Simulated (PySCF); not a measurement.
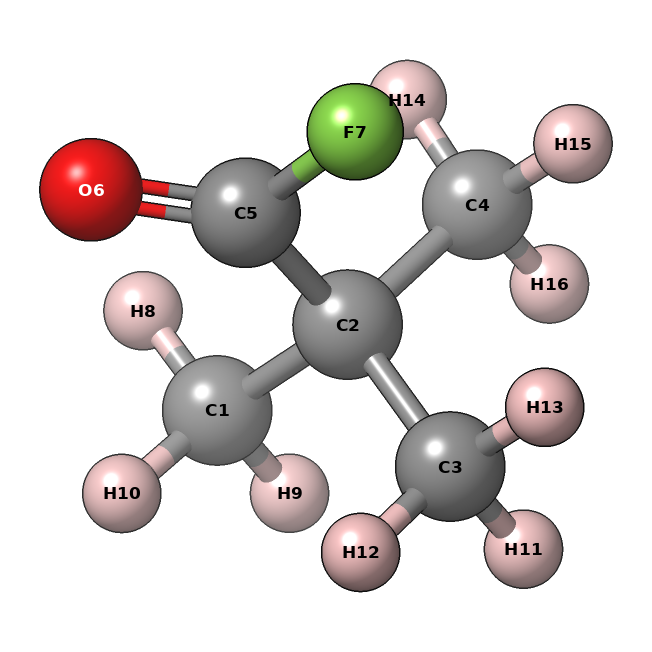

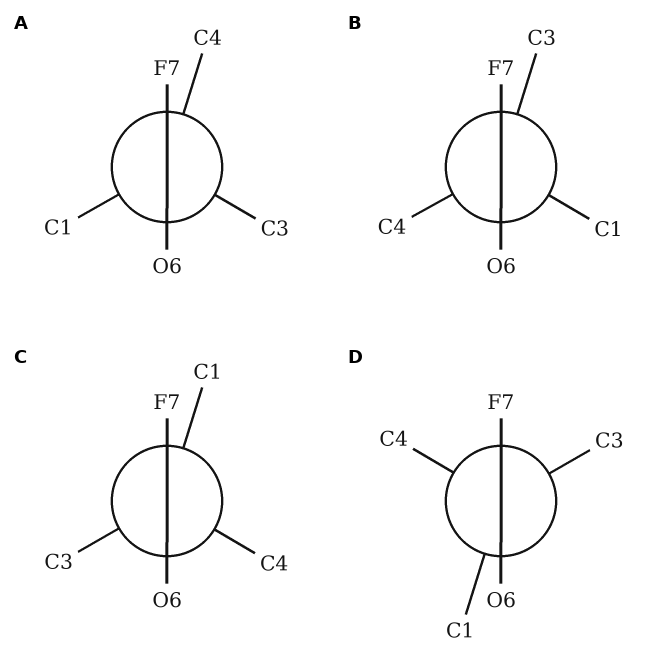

Distant atoms are faded towards the background colour. Bonds that would overlap in a projection are set slightly apart. Computed geometry: PBE0-D3(BJ)/def2-TZVP optimisation. No frequency run is at hand to confirm it as a minimum.

Which Newman projection shows the view along C5–C2, with C5 in front?

Answer. D. The torsion angle F7–C5–C2–C1 is 180°, antiperiplanar (anti).

The PBE0-D3(BJ)/def2-TZVP geometry optimisation behind this (16 atoms in its input) needed 3.8 min of wall time on one thread of AMD EPYC 9R45, with a peak memory of 1.5 GiB. The host was shared, so the time is rough.
